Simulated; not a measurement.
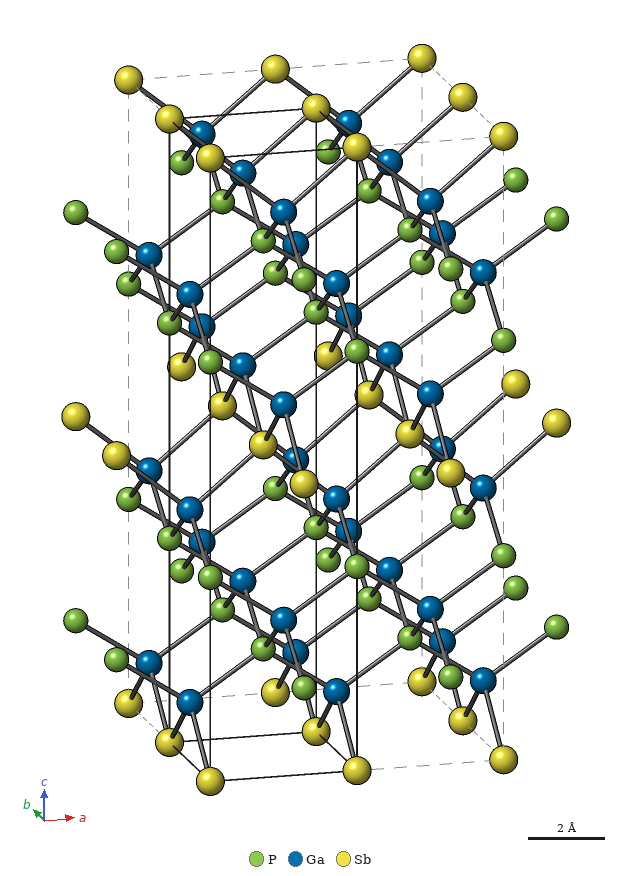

The image is a ball-and-stick drawing of a crystal, viewed slightly off an axis. Solid lines give the conventional unit cell, repeated here 2×2×1 times. Some neighbours outside the box are added.

Ga3SbP2, space group I-4m2 (No. 119), a = 4.01 Å, b = 4.01 Å, c = 17.05 Å, α = 90.00°, β = 90.00°, γ = 90.00°.

Run with difference of finished runs, DFT, PBE with spin-orbit coupling, plane waves, PAW and these settings: plane waves up to 420 eV.

**What does the calculation say: metal or gapped?**

A semiconductor at this level, with a gap of 0.34 eV.

Starting structure: a structure type filled with these elements by a generator (whether the compound takes this form wasn't checked). Earlier steps of the study may have refined or changed the cell and positions. The program was used for an electronic-structure calculation on it.
